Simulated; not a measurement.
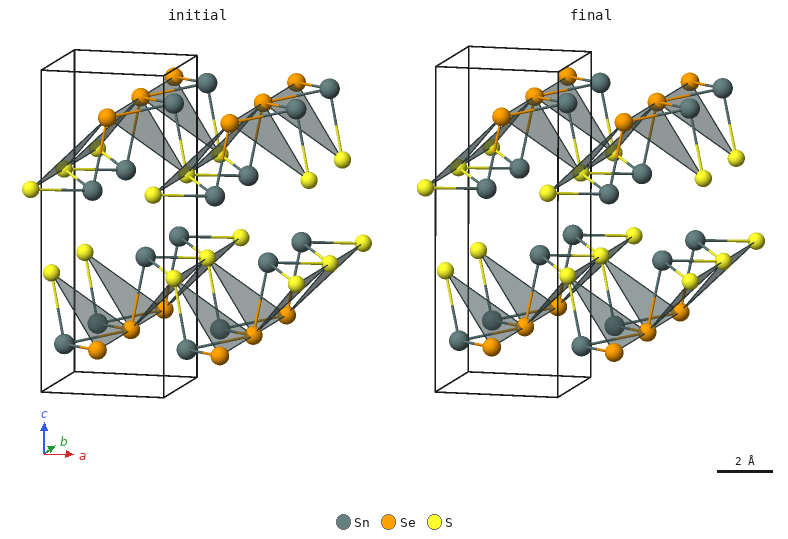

The structure of crystalline Sn2SeS (a generated structure, set up in P2_1/m) before (left) and after (right) a relaxation, at one scale.

Style: polyhedral. Shown: the cell of the calculation, repeated 2 × 2 × 1 with one cell outlined, slightly off an axis.

These are results of an electronic-structure code, DFT PBE, scalar-relativistic, plane waves, PAW, not measurements.

Input file:
```yaml
crystal:
  lattice:
    - [4.7158203496, 0.0, 0.0273139609]
    - [0.0, 4.1833683202, 0.0]
    - [0.0644900523, 0.0, 12.0617153062]
  atoms:
    - { symbol: Sn, position: [0.3510012295, 0.25, 0.6163088093] }
    - { symbol: Sn, position: [0.8784641108, 0.75, 0.8644981204] }
    - { symbol: Sn, position: [0.1215358892, 0.25, 0.1355018796] }
    - { symbol: Sn, position: [0.6489987705, 0.75, 0.3836911907] }
    - { symbol: Se, position: [0.527754104, 0.75, 0.1550021032] }
    - { symbol: Se, position: [0.472245896, 0.25, 0.8449978968] }
    - { symbol: S, position: [0.0165700988, 0.25, 0.3548940022] }
    - { symbol: S, position: [0.9834299012, 0.75, 0.6451059978] }
basis:
  ecutwfc: 420
kpoints:
  mp_grid: { grid: [6, 8, 4] }
hamiltonian:
  xc: pbe
scf:
  occupations: { method: gaussian, width: 0.02 }
output:
  forces: true
  stress: true
  eigenvalues: true
relax:
  adjacent_minimum: "off"
  f_tol: 0.01
  max_steps: 30
  cell: { stress_tol: 0.1, fix: [volume] }
```

Run as
```bash
dft run input.yaml --threads 1 --pin off --max-ram 2560MiB --backend cpu --events-out ev --progress --plain --runs-dir out
```

**What changed between the two?**

The run was cut off at its time limit before the relaxation converged, so the last structure is only a point on the way. Over 3 geometry steps the energy falls by 4.3 meV per atom. The largest force component goes from 0.2 to 0.011 eV/Å. Pressure: −2.39 GPa at the start and −1.17 GPa at the end. The largest moves relative to the cell, 0.11 Å, are those of Sn2 and Sn3. Sn2 goes along [−1 0 −1]. By element the largest moves are Sn 0.11 Å, Se 0.09 Å, S 0.03 Å. The drawn cell changes at constant volume: a 4.716 → 4.715 Å (0.0 %), b 4.183 → 4.137 Å (−1.1 %), c 12.062 → 12.200 Å (+1.1 %), β 89.4° → 89.1°. Near-neighbour distances that change, for instance: Sn2–S8 2.687 → 2.646 Å, Sn1–Se6 2.823 → 2.787 Å, Sn2–Se6 2.848 → 2.813 Å, Sn1–S8 2.736 → 2.704 Å. The space group stays P2_1/m (No. 11). The run took 3.6 min on 1 thread of Intel(R) Xeon(R) Platinum 8488C (Sapphire Rapids), on a shared host, peak memory 0.98 GiB.

Limits of the set-up: layers or molecules are held without a dispersion correction, so their spacing is unreliable.
